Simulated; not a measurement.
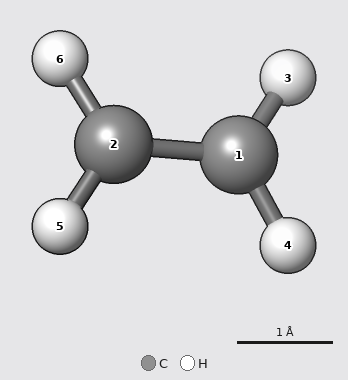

Starting structure of C2H4. Style: ball-and-stick. Shown at a tilt.

These are results of an electronic-structure code, RKS PBE0-D4/def2-TZVP, not measurements.

Input
```yaml
crystal:
  periodic: [false, false, false]
  atoms:
    - {symbol: C, position_ang: [-0.008086, 0.523957, 0.495492]}
    - {symbol: C, position_ang: [-0.323870, -0.619304, -0.177972]}
    - {symbol: H, position_ang: [0.679757, 0.508040, 1.337766]}
    - {symbol: H, position_ang: [-0.558440, 1.446436, 0.325344]}
    - {symbol: H, position_ang: [-1.134364, -0.638628, -0.902910]}
    - {symbol: H, position_ang: [0.103835, -1.577026, 0.109510]}
basis:
  gaussian: {orbitals: def2-TZVP}
hamiltonian: {xc: pbe0, dispersion: d4}
relax: {f_tol: 0.005, max_steps: 200}
```

Run as
```bash
dft run in.yaml --threads 4 --pin off --events-out ev --progress --plain --max-ram 9574MiB
```

> What does the optimiser find from here?

The energy falls by 0.093 eV in 3 accepted moves (5 points after the start). The largest force component goes from 1.9 to 0.0013 eV/Å. The line search rejected the trial steps at points 1, 3 of the run. The largest moves after the best rigid fit, 0.061 Å, are those of C1 and C2. Largest moves by element: C 0.061 Å, H 0.032 Å. Some distances before and after: C1–C2 1.364 → 1.323 Å.

History of the run:

| step | E − E(0), eV | largest force component, eV/Å | note |
| --- | --- | --- | --- |
| 0 | 0.0000 | 1.8893 |  |
| 1 | 0.2477 | 1.4618 | rejected |
| 2 | -0.0487 | 1.0427 |  |
| 3 | -0.0459 | 0.4897 | rejected |
| 4 | -0.0930 | 0.0661 |  |
| 5 | -0.0932 | 0.0013 |  |

The structure at the end:

```xyz
6

C    -0.0537    0.4951    0.5245
C    -0.3600   -0.6139   -0.1287
H     0.6946    0.5052    1.3097
H    -0.5383    1.4396    0.3017
H    -1.1083   -0.6241   -0.9140
H     0.1246   -1.5584    0.0941
```

The end point in the same view:

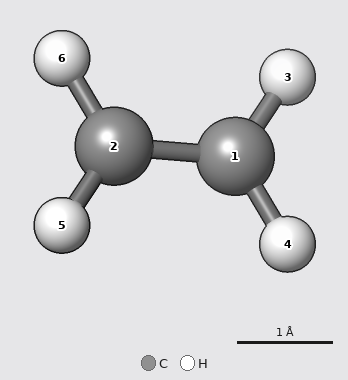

The PBE0-D4/def2-TZVP relaxation behind this (6 atoms in its input) took 2.3 s (wall time) on 4 threads of AMD EPYC 7R43. The host was shared with other jobs. The program was a development build.
